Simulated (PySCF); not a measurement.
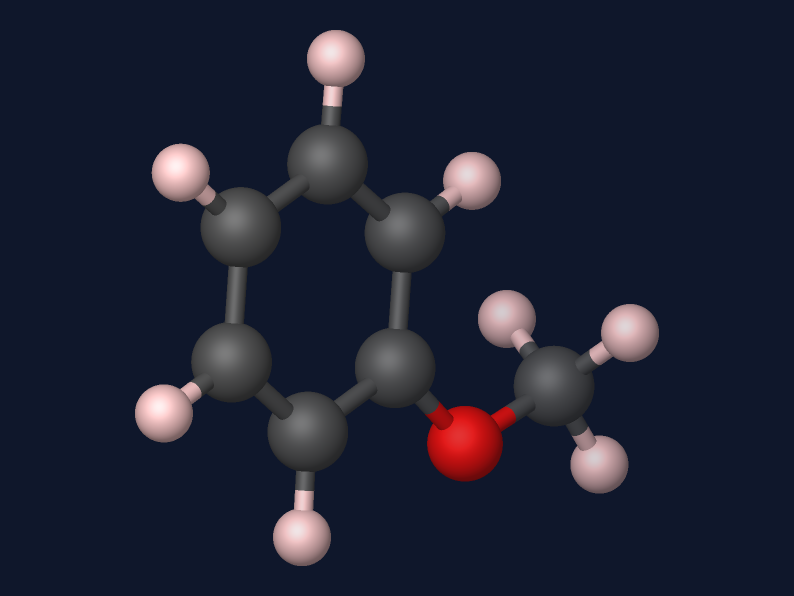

Ball-and-stick drawing of a structure. Every bond is drawn as one stick, whatever its order. Colours: carbon dark grey, oxygen red, hydrogen pink.

Computed geometry: PBE0-D3(BJ)/def2-SVP optimisation. No frequency run is at hand to confirm it as a minimum.

Identify the structure.

Formula C₇H₈O. As SMILES it reads `COc1ccccc1`. Independent rings (smallest set): 1 of 6 members, 1 of them aromatic. Among its groups: ether. The point group is Cs. Coordination: 1 C tetrahedral; 1 O bent; 6 C trigonal planar.

The PBE0-D3(BJ)/def2-SVP geometry optimisation behind this (16 atoms in its input) needed 28 s (wall time) on one thread (processor not recorded).
